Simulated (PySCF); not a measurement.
# FeH₄S₄−: ligand-field states

Wanted: ligand-field states for FeH₄S₄−.

Programs: PySCF 2.14.0, with routines of our own; each step states its level. All values are computed. Atoms count from 0.

## (1) The starting structure

9 atoms, charge -1, states of the metal's open shell are computed; geometry from: model geometry, bond lengths from ionic radii.

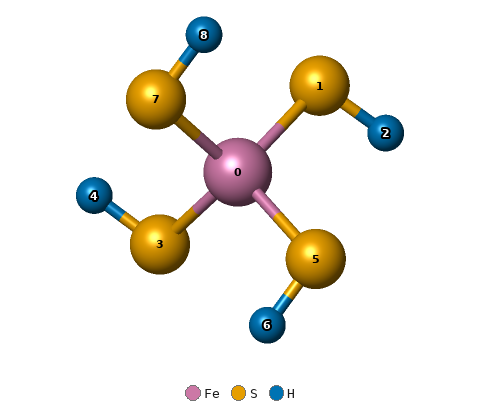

The starting geometry (iron pink, sulfur amber, hydrogen blue); sticks join atoms by distance alone.

## (2) Ligand-field states: state-averaged CASSCF

What the job is given:

```
{"job": {"kind": "lf", "basis": {"metal": "x2c-TZVPall", "ligand": "x2c-SVPall"}, "nevpt": true}, "charge": -1, "metal": "Fe", "open_shell": "d5"}
Fe     0.000000     0.000000     0.000000
S      1.307698     1.307698     1.307699
H      0.518655     2.385417     1.452036
S     -1.307698    -1.307698     1.307699
H     -0.518655    -2.385417     1.452036
S     -1.307698     1.307698    -1.307699
H     -2.385417     0.518655    -1.452036
S      1.307698    -1.307698    -1.307699
H      2.385417    -0.518655    -1.452036
```

With the program's defaults for keys left out, this is: state-averaged CASSCF of the metal d shell, SC-NEVPT2 on the averaged canonical orbitals, state-interaction spin-orbit coupling.

Launch:

```sh
OMP_NUM_THREADS=1 python lf_run.py task.json out
```

One launch serves the whole session: the jobs run in the order shown.

Output:

```text
basis functions 140, electrons 95, active (5e, 5o)
stage 1: DIIS on the effective Fock matrix, level shift 0.30
cycle   1  E = -2857.8112595750  dE = -2.858e+03  max|g| = 3.717e+00
cycle   2  E = -2863.3485376461  dE = -5.537e+00  max|g| = 2.073e+00
cycle   3  E = -2862.8141009452  dE =  5.344e-01  max|g| = 2.680e+00
cycle   4  E = -2865.7550766335  dE = -2.941e+00  max|g| = 1.129e+00
cycle   5  E = -2866.3800371475  dE = -6.250e-01  max|g| = 7.955e-01
cycle   6  E = -2866.9337699536  dE = -5.537e-01  max|g| = 3.839e-01
cycle   7  E = -2867.2017972546  dE = -2.680e-01  max|g| = 1.927e-01
cycle   8  E = -2867.2827654117  dE = -8.097e-02  max|g| = 8.344e-02
cycle   9  E = -2867.2807219733  dE =  2.043e-03  max|g| = 6.828e-02
cycle  10  E = -2867.2552562679  dE =  2.547e-02  max|g| = 1.185e-01
cycle  11  E = -2867.2035412869  dE =  5.171e-02  max|g| = 2.125e-01
...
cycle  48  E = -2867.4952010863  dE = -3.777e-03  max|g| = 1.258e-01
cycle  49  E = -2867.5084696092  dE = -1.327e-02  max|g| = 1.415e-02
cycle  50  E = -2867.5093780400  dE = -9.084e-04  max|g| = 7.184e-03
cycle  51  E = -2867.5095762027  dE = -1.982e-04  max|g| = 1.880e-03
cycle  52  E = -2867.5095913722  dE = -1.517e-05  max|g| = 7.055e-04
cycle  53  E = -2867.5095947923  dE = -3.420e-06  max|g| = 4.533e-04
cycle  54  E = -2867.5095951196  dE = -3.272e-07  max|g| = 9.150e-05
cycle  55  E = -2867.5095951786  dE = -5.900e-08  max|g| = 8.814e-05
cycle  56  E = -2867.5095951838  dE = -5.192e-09  max|g| = 2.644e-05
cycle  57  E = -2867.5095951849  dE = -1.115e-09  max|g| = 1.045e-05
cycle  58  E = -2867.5095951850  dE = -9.913e-11  max|g| = 3.542e-06
converged average energy = -2867.5095951850

 mult deg   label        CASSCF/cm-1   NEVPT2/cm-1
   6   1   6A                  0.0           0.0
   4   1   4A              24013.0       12461.2
   4   2   4E              26950.0       19743.8
   2   2   2E              36538.3       21900.0
   4   1   4B              28134.6       24070.1
   4   2   4E              28414.7       24545.2
   2   1   2B              38057.3       26166.8
   4   1   4B              29827.7       26520.4
   4   1   4A              29523.3       26523.9
   2   1   2A              37792.8       26709.1
   2   1   2B              37451.3       26786.8
   4   2   4E              34717.3       26974.3
   4   1   4A              29767.6       27301.7
   4   1   4B              34724.5       27831.6
   2   1   2B              38766.7       28188.7
   4   1   4B              37402.5       31467.6
   2   1   2A              40130.0       32610.8
   4   1   4A              37598.3       32862.1
   2   2   2E              43390.5       33721.3
   2   2   2E              40284.6       33743.1
   4   2   4E              36829.0       34620.1
   2   2   2E              40841.4       35487.1
   2   1   2A              44853.3       36965.8
   2   1   2B              41358.7       37480.8
   2   1   2B              44433.4       38165.3
   2   1   2A              47273.0       38617.8
   2   2   2E              47462.7       38941.0
   2   1   2A              42327.1       39001.3
   4   1   4A              40210.3       39332.7
   2   1   2B              46561.8       40138.3
   2   2   2E              48963.8       41158.5
   4   2   4E              48331.3       41331.6
   2   1   2A              50790.9       43150.0
   2   1   2B              49659.9       43672.7
   2   1   2B              50430.0       44010.5
   2   1   2A              52199.3       44088.8
   4   1   4A              50044.8       45474.4
   2   1   2A              53147.4       45675.3
   2   1   2B              52129.0       46135.3
   4   1   4B              51266.5       46143.5
   2   1   2B              55201.3       46596.5
   2   2   2E              52259.9       46708.0
   4   1   4B              53602.9       47971.1
   2   2   2E              56063.2       48387.4
   2   2   2E              53563.0       49281.7
   2   2   2E              55781.7       49647.8
   4   2   4E              53528.2       49955.3
   2   1   2A              54616.2       50375.3
   2   1   2A              58091.2       50870.2
   2   2   2E              55261.4       51026.3
   2   1   2B              56058.0       51427.5
   2   1   2A              62747.0       51942.3
   2   1   2B              58803.9       52485.1
   2   2   2E              58799.4       52715.4
   2   1   2A              56943.2       54230.5
   2   1   2B              58001.7       54357.4
   2   1   2A              58906.5       58881.2
   2   1   2A              70388.7       59423.1
   2   1   2B              60320.1       59433.4
   2   1   2B              70931.1       60768.4

spin-orbit levels / cm-1
      0.00  x2  6A 1.00
      1.82  x2  6A 1.00
      5.48  x2  6A 1.00
  12462.82  x2  4A 1.00
  12479.54  x2  4A 1.00
  19713.00  x2  4E 0.99
  19731.44  x2  4E 0.99
  19737.70  x2  4E 0.99
  19750.77  x2  4E 1.00
  21737.60  x2  2E 0.97
  22025.75  x2  2E 0.97
  24045.28  x2  4B 0.98
  24082.48  x2  4B 0.98
  24493.43  x2  4E 1.00
  24570.34  x2  4E 0.97
  24583.48  x2  4E 0.98
  24600.26  x2  4E 0.98
  26180.22  x2  2B 0.90 4B 0.07
  26400.21  x2  4A 0.61 2A 0.35 4A 0.04
  26490.04  x2  4B 0.84 2B 0.05 4E 0.05
  26510.30  x2  4A 0.95
  26522.59  x2  4B 0.99
  26692.95  x2  2A 0.46 4A 0.34 4A 0.11
  26720.02  x2  2B 0.47 4E 0.41 4B 0.05
  26942.94  x2  4E 0.92
  26994.27  x2  4E 0.93 4B 0.03
  27008.13  x2  4E 0.53 2B 0.45
  27087.40  x2  4E 0.93
  27304.34  x2  4A 1.00
  27436.02  x2  4A 0.83 2A 0.16
```

It took 20 s on 1 thread of Arm Neoverse V1, shared host; peak memory 0.33 GiB.

In short:

| quantity | value |
| --- | --- |
| spin-orbit constant ζ | 388 cm⁻¹ |

Powder susceptibility:

| T (K) | χT (cm³ K/mol) | μ(eff) |
| --- | --- | --- |
| 2 | 4.047 | 5.69 |
| 5 | 4.298 | 5.86 |
| 10 | 4.359 | 5.90 |
| 20 | 4.377 | 5.92 |
| 30 | 4.381 | 5.92 |
| 50 | 4.383 | 5.92 |
| 75 | 4.383 | 5.92 |
| 100 | 4.384 | 5.92 |
| 150 | 4.384 | 5.92 |
| 200 | 4.384 | 5.92 |
| 250 | 4.384 | 5.92 |
| 300 | 4.384 | 5.92 |

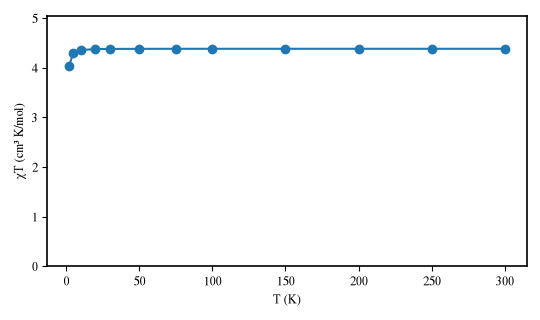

χT against temperature.

## (3) Ligand-field states: state-averaged CASSCF (angle to the S4 axis at 45°)

What the job is given:

```
{"job": {"kind": "lf", "basis": {"metal": "x2c-TZVPall", "ligand": "x2c-SVPall"}, "nevpt": true, "reuse": true}, "charge": -1, "metal": "Fe", "open_shell": "d5"}
Fe     0.000000     0.000000     0.000000
S      1.132500     1.132500     1.601597
H      0.324119     2.190881     1.778374
S     -1.132500    -1.132500     1.601597
H     -0.324119    -2.190881     1.778374
S     -1.132500     1.132500    -1.601597
H     -2.190881     0.324119    -1.778374
S      1.132500    -1.132500    -1.601597
H      2.190881    -0.324119    -1.778374
```

Level: state-averaged CASSCF of the metal d shell, SC-NEVPT2 on the averaged canonical orbitals, state-interaction spin-orbit coupling.

Output:

```text
basis functions 140, electrons 95, active (5e, 5o)
start from the orbitals of the previous structure
stage 1: DIIS on the effective Fock matrix, level shift 0.30
cycle   1  E = -2864.5183045867  dE = -2.865e+03  max|g| = 2.881e+00
cycle   2  E = -2866.9727090606  dE = -2.454e+00  max|g| = 5.735e-01
cycle   3  E = -2867.2345055372  dE = -2.618e-01  max|g| = 5.443e-01
cycle   4  E = -2866.8948334243  dE =  3.397e-01  max|g| = 5.778e-01
cycle   5  E = -2866.0135127981  dE =  8.813e-01  max|g| = 1.058e+00
cycle   6  E = -2863.5106883452  dE =  2.503e+00  max|g| = 1.697e+00
cycle   7  E = -2862.3615422161  dE =  1.149e+00  max|g| = 1.966e+00
cycle   8  E = -2862.8237294258  dE = -4.622e-01  max|g| = 1.846e+00
cycle   9  E = -2863.3125993235  dE = -4.889e-01  max|g| = 1.740e+00
cycle  10  E = -2863.6160580273  dE = -3.035e-01  max|g| = 1.752e+00
cycle  11  E = -2863.7636973313  dE = -1.476e-01  max|g| = 1.724e+00
cycle  12  E = -2863.9635019555  dE = -1.998e-01  max|g| = 1.704e+00
cycle  13  E = -2864.2911676170  dE = -3.277e-01  max|g| = 1.630e+00
cycle  14  E = -2864.8860305936  dE = -5.949e-01  max|g| = 1.521e+00
cycle  15  E = -2867.2471581367  dE = -2.361e+00  max|g| = 2.400e-01
stage 2: quasi-Newton rotations from the point of smallest gradient
cycle  17  E = -2867.3580039663  dE = -1.108e-01  max|g| = 3.157e-01
cycle  19  E = -2867.4375190606  dE = -7.952e-02  max|g| = 1.034e-01
cycle  20  E = -2867.4616211575  dE = -2.410e-02  max|g| = 4.443e-02
cycle  22  E = -2867.4693960140  dE = -7.775e-03  max|g| = 6.290e-02
cycle  23  E = -2867.4707938349  dE = -1.398e-03  max|g| = 4.668e-02
cycle  24  E = -2867.4726419278  dE = -1.848e-03  max|g| = 3.274e-03
cycle  25  E = -2867.4726943382  dE = -5.241e-05  max|g| = 1.243e-03
cycle  26  E = -2867.4727113595  dE = -1.702e-05  max|g| = 3.246e-04
cycle  27  E = -2867.4727121063  dE = -7.469e-07  max|g| = 1.351e-04
cycle  28  E = -2867.4727122977  dE = -1.914e-07  max|g| = 3.543e-05
cycle  29  E = -2867.4727123035  dE = -5.743e-09  max|g| = 1.417e-05
cycle  30  E = -2867.4727123044  dE = -9.518e-10  max|g| = 2.847e-06
converged average energy = -2867.4727123044

 mult deg   label        CASSCF/cm-1   NEVPT2/cm-1
   6   1   6A                  0.0           0.0
   4   2   4E              25453.8       15675.0
   2   1   2B              35828.5       17849.4
   4   1   4A              27037.6       18677.9
   4   2   4E              26902.8       20852.9
   2   2   2E              37546.4       24054.7
   4   2   4E              32724.1       24951.9
   4   1   4B              27921.6       25031.6
   4   1   4B              29025.7       25352.4
   4   1   4A              29188.6       26469.3
   4   1   4A              29959.8       27336.1
   2   1   2B              37646.2       27758.6
   2   2   2E              39099.8       29806.1
   4   1   4B              36458.7       30280.8
   4   1   4B              35792.5       30670.5
   2   2   2E              39739.1       32534.3
   2   1   2A              40062.0       32594.6
   4   1   4A              37500.4       32922.1
   2   1   2B              39936.9       32974.6
   2   1   2B              40081.4       33349.1
   2   1   2A              40239.6       33561.8
   2   2   2E              43865.1       34379.2
   4   1   4A              37283.7       35642.0
   2   2   2E              45682.1       36428.1
   4   2   4E              38500.2       36467.6
   2   1   2A              45398.6       36728.3
   2   1   2B              43708.7       37069.9
   2   1   2B              44800.4       37349.0
   2   1   2A              42015.2       39001.2
   2   1   2A              47756.7       39725.1
   2   2   2E              48193.8       39853.6
   2   1   2A              50530.1       40711.0
   4   1   4A              47719.3       41397.5
   4   2   4E              49142.9       42766.7
   4   1   4B              50131.3       42964.3
   2   1   2A              50039.1       43592.6
   2   2   2E              50579.9       43948.5
   2   1   2B              50622.9       44313.5
   2   1   2A              51785.8       44531.3
   2   1   2B              51320.8       44555.0
   2   2   2E              53904.2       44963.1
   2   1   2B              49907.4       45748.0
   2   2   2E              54468.0       47090.5
   2   1   2A              53208.4       47828.2
   2   1   2B              53027.6       48660.5
   4   1   4B              54098.1       48804.4
   2   1   2A              54216.0       49164.4
   2   2   2E              53574.4       49928.0
   2   1   2B              56036.1       49929.8
   2   1   2B              56544.4       50170.7
   2   1   2A              57283.6       50309.9
   2   1   2A              61377.5       50870.1
   2   2   2E              56857.4       51049.6
   4   2   4E              54627.1       52514.9
   2   1   2A              55444.2       52811.1
   2   1   2B              60222.5       56208.3
   2   2   2E              60864.5       56253.0
   2   1   2B              69741.7       58598.6
   2   1   2B              69466.5       59071.4
   2   1   2A              71254.5       59246.1

spin-orbit levels / cm-1
      0.00  x2  6A 1.00
      0.48  x2  6A 1.00
      0.72  x2  6A 1.00
  15503.78  x2  4E 0.96 2B 0.04
  15648.30  x2  4E 1.00
  15705.68  x2  4E 1.00
  15763.34  x2  4E 1.00
  17947.58  x2  2B 0.95 4E 0.04
  18663.09  x2  4A 0.99
  18681.69  x2  4A 0.99
  20742.66  x2  4E 1.00
  20809.36  x2  4E 1.00
  20884.43  x2  4E 0.99
  20971.36  x2  4E 1.00
  23941.97  x2  2E 0.96
  24161.46  x2  2E 0.96
  24662.08  x2  4E 0.95 4B 0.03
  24835.62  x2  4E 0.87 4B 0.09
  24999.06  x2  4E 0.53 4B 0.46
  25054.34  x2  4B 0.87 4E 0.11
  25101.25  x2  4B 0.52 4E 0.44
  25256.35  x2  4E 1.00
  25363.38  x2  4B 0.97
  25368.04  x2  4B 0.97
  26462.03  x2  4A 0.99
  26468.65  x2  4A 0.99
  27321.19  x2  4A 0.99
  27343.08  x2  4A 1.00
  27814.09  x2  2B 0.99
  29798.08  x2  2E 0.98
```

Run time: 11 s. Hardware: 1 thread of Arm Neoverse V1, shared host; peak memory 0.34 GiB.

Key values:

| quantity | value |
| --- | --- |
| spin-orbit constant ζ | 384 cm⁻¹ |

Powder susceptibility:

| T (K) | χT (cm³ K/mol) | μ(eff) |
| --- | --- | --- |
| 2 | 4.372 | 5.91 |
| 20 | 4.384 | 5.92 |
| 100 | 4.384 | 5.92 |
| 300 | 4.384 | 5.92 |

## (4) Ligand-field states: state-averaged CASSCF (angle to the S4 axis at 50°)

What the job is given:

```
{"job": {"kind": "lf", "basis": {"metal": "x2c-TZVPall", "ligand": "x2c-SVPall"}, "nevpt": true, "reuse": true}, "charge": -1, "metal": "Fe", "open_shell": "d5"}
Fe     0.000000     0.000000     0.000000
S      1.226894     1.226894     1.455914
H      0.428932     2.295694     1.616611
S     -1.226894    -1.226894     1.455914
H     -0.428932    -2.295694     1.616611
S     -1.226894     1.226894    -1.455914
H     -2.295694     0.428932    -1.616611
S      1.226894    -1.226894    -1.455914
H      2.295694    -0.428932    -1.616611
```

Method: state-averaged CASSCF of the metal d shell, SC-NEVPT2 on the averaged canonical orbitals, state-interaction spin-orbit coupling.

Output:

```text
basis functions 140, electrons 95, active (5e, 5o)
start from the orbitals of the previous structure
stage 1: DIIS on the effective Fock matrix, level shift 0.30
cycle   1  E = -2866.3236694073  dE = -2.866e+03  max|g| = 1.486e+00
cycle   2  E = -2867.2183942320  dE = -8.947e-01  max|g| = 4.676e-01
cycle   3  E = -2867.4047850857  dE = -1.864e-01  max|g| = 2.582e-01
cycle   4  E = -2866.7943360793  dE =  6.104e-01  max|g| = 6.613e-01
cycle   5  E = -2866.2058228508  dE =  5.885e-01  max|g| = 1.049e+00
cycle   6  E = -2865.1024320684  dE =  1.103e+00  max|g| = 1.461e+00
cycle   7  E = -2864.0780402353  dE =  1.024e+00  max|g| = 1.767e+00
cycle   8  E = -2863.4828840905  dE =  5.952e-01  max|g| = 1.868e+00
cycle   9  E = -2863.1302848510  dE =  3.526e-01  max|g| = 1.894e+00
cycle  10  E = -2862.9218909985  dE =  2.084e-01  max|g| = 1.898e+00
cycle  11  E = -2862.7982359252  dE =  1.237e-01  max|g| = 1.856e+00
cycle  12  E = -2862.8713083193  dE = -7.307e-02  max|g| = 1.840e+00
cycle  13  E = -2863.0402087129  dE = -1.689e-01  max|g| = 1.821e+00
cycle  14  E = -2864.3422693674  dE = -1.302e+00  max|g| = 1.480e+00
cycle  15  E = -2865.8274065093  dE = -1.485e+00  max|g| = 9.743e-01
stage 2: quasi-Newton rotations from the point of smallest gradient
cycle  18  E = -2867.4570625929  dE = -5.228e-02  max|g| = 1.355e-01
cycle  19  E = -2867.4735716462  dE = -1.651e-02  max|g| = 1.335e-01
cycle  20  E = -2867.4964385357  dE = -2.287e-02  max|g| = 2.513e-02
cycle  21  E = -2867.4980810625  dE = -1.643e-03  max|g| = 9.362e-03
cycle  22  E = -2867.4981973845  dE = -1.163e-04  max|g| = 3.909e-03
cycle  23  E = -2867.4982066088  dE = -9.224e-06  max|g| = 4.904e-04
cycle  24  E = -2867.4982078550  dE = -1.246e-06  max|g| = 1.386e-04
cycle  25  E = -2867.4982080136  dE = -1.587e-07  max|g| = 8.410e-05
cycle  26  E = -2867.4982080299  dE = -1.626e-08  max|g| = 2.527e-05
cycle  27  E = -2867.4982080327  dE = -2.818e-09  max|g| = 5.438e-06
converged average energy = -2867.4982080327

 mult deg   label        CASSCF/cm-1   NEVPT2/cm-1
   6   1   6A                  0.0           0.0
   4   1   4A              25612.9       15588.9
   4   2   4E              26404.0       18139.0
   2   1   2B              37072.6       22691.9
   2   2   2E              37287.3       23340.1
   4   2   4E              27939.1       23528.1
   4   1   4B              28278.0       25108.8
   4   1   4B              29491.2       26007.0
   4   1   4A              29499.6       26795.8
   4   1   4A              29829.2       27156.6
   4   2   4E              34032.7       27283.5
   2   1   2B              38252.6       29335.7
   4   1   4B              35492.0       29390.8
   2   1   2A              39086.5       29708.1
   4   1   4B              36979.3       30859.8
   2   1   2B              39576.9       30996.4
   2   2   2E              39858.3       32155.4
   4   1   4A              37577.9       32839.3
   2   1   2A              40488.6       34089.5
   4   2   4E              37346.8       34454.5
   2   2   2E              40489.6       34826.7
   2   1   2B              40641.1       35225.0
   2   2   2E              44369.7       36293.4
   2   1   2A              45181.1       36609.9
   2   2   2E              46961.1       37656.7
   2   1   2B              44102.2       37762.6
   4   1   4A              38801.7       37838.3
   2   1   2B              45580.2       38097.9
   2   1   2A              42229.2       39104.4
   2   1   2A              47891.1       39870.9
   2   2   2E              48523.7       40651.1
   4   2   4E              48345.5       41269.2
   2   1   2A              50455.9       43244.3
   4   1   4A              48945.1       43452.8
   2   1   2A              51689.1       43530.3
   4   1   4B              50300.8       44022.4
   2   1   2B              50650.4       44394.3
   2   1   2A              52881.3       44977.5
   2   1   2B              51301.2       45158.0
   2   1   2B              50447.8       45665.6
   2   2   2E              51580.5       46585.6
   2   2   2E              52748.0       47653.8
   2   2   2E              54904.5       47729.4
   4   1   4B              53880.2       48511.6
   2   1   2A              53980.1       49176.0
   2   1   2B              54556.3       49284.9
   2   2   2E              56473.1       49534.4
   2   2   2E              55200.3       49679.0
   2   1   2A              57668.3       51028.6
   4   2   4E              54048.2       51156.3
   2   1   2B              57152.2       51356.3
   2   1   2A              62253.6       51630.4
   2   1   2A              55251.3       51742.7
   2   1   2B              58594.5       51822.5
   2   1   2B              56466.1       52365.1
   2   2   2E              59497.1       53792.1
   2   1   2A              57101.6       55563.1
   2   1   2A              70658.0       59003.7
   2   1   2B              70360.5       60164.3
   2   1   2B              61714.5       60204.7

spin-orbit levels / cm-1
      0.00  x2  6A 1.00
      0.63  x2  6A 1.00
      1.91  x2  6A 1.00
  15582.71  x2  4A 1.00
  15598.66  x2  4A 1.00
  18060.15  x2  4E 0.99
  18128.41  x2  4E 1.00
  18148.86  x2  4E 1.00
  18182.01  x2  4E 1.00
  22665.71  x2  2B 0.89 2E 0.09
  23095.14  x2  2E 0.77 4E 0.22
  23366.75  x2  4E 0.49 2E 0.42 2B 0.08
  23450.27  x2  4E 1.00
  23604.89  x2  4E 0.99
  23614.53  x2  4E 0.78 2E 0.22
  23758.90  x2  4E 0.50 2E 0.47
  25098.03  x2  4B 0.99
  25128.93  x2  4B 0.99
  25991.86  x2  4B 0.99
  26005.75  x2  4B 1.00
  26764.86  x2  4A 0.98
  26789.56  x2  4A 0.98
  27002.40  x2  4E 0.99
  27143.90  x2  4A 0.94 4E 0.05
  27159.47  x2  4A 0.99
  27194.93  x2  4E 0.92 4A 0.05
  27383.24  x2  4E 0.98
  27586.34  x2  4E 0.99
  29265.98  x2  4B 0.57 2B 0.42
  29383.30  x2  4B 0.99
```

Run time: 11 s. Hardware: 1 thread of Arm Neoverse V1, shared host; peak memory 0.34 GiB.

In short:

| quantity | value |
| --- | --- |
| spin-orbit constant ζ | 387 cm⁻¹ |

Powder susceptibility:

| T (K) | χT (cm³ K/mol) | μ(eff) |
| --- | --- | --- |
| 2 | 4.316 | 5.88 |
| 20 | 4.383 | 5.92 |
| 100 | 4.384 | 5.92 |
| 300 | 4.384 | 5.92 |

[end of part 1 of 3]
